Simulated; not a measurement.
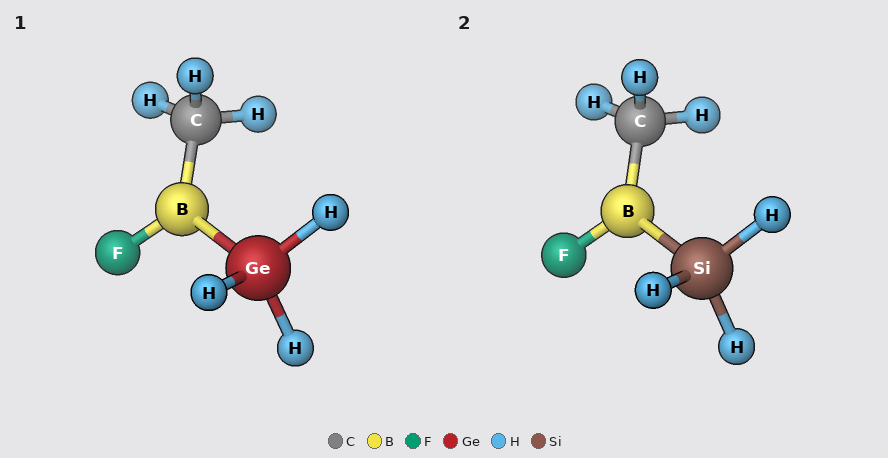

2 molecules with one skeleton, seen from the same side and at one scale. Each species is neutral and a spin singlet. Computed geometries: PBE0-D4/def2-TZVP optimisations, one conformation each. Properties computed with an electronic-structure code.

One atom differs, called X below: Ge in panel 1, Si in panel 2. Their formulas are CH6BFGe (`C[B](F)[GeH3]`), CH6BFSi (`CB(F)[SiH3]`).

Question: In which is the dipole moment larger (r2SCAN-D4/def2-TZVPP)?

Answer: In panel 1 (X = Ge).

Question: In which is the mean length of X–H larger (PBE0-D4/def2-TZVP)?

Answer: In panel 1 (X = Ge).

Give the values. With PBE0-D4/def2-TZVP: length of X–B (Å), mean length of X–H (Å), mean angle B–X–H (°). With PBE0-D4/def2-QZVPP: HOMO energy (Kohn–Sham orbital) (eV), HOMO–LUMO gap (eV). With r2SCAN-D4/def2-TZVPP: dipole moment (D).

```tsv
quantity	1 (Ge)	2 (Si)	2 − 1
length of X–B (Å)	2.089	2.045	−0.044
mean length of X–H (Å)	1.540	1.490	−0.050
mean angle B–X–H (°)	111.3	110.8	−0.5
HOMO energy (Kohn–Sham orbital) (eV)	−7.90	−7.96	−0.06
HOMO–LUMO gap (eV)	6.76	6.71	−0.05
dipole moment (D)	1.43	1.34	−0.09
```

Time and hardware: 6 timed runs behind this (inputs of 10 atoms) took 1.6 to 29 s of wall time each (median 7.8 s), on 2 to 4 threads of AMD EPYC 9R45 (where recorded). Some hosts were shared, and the program was a development build.
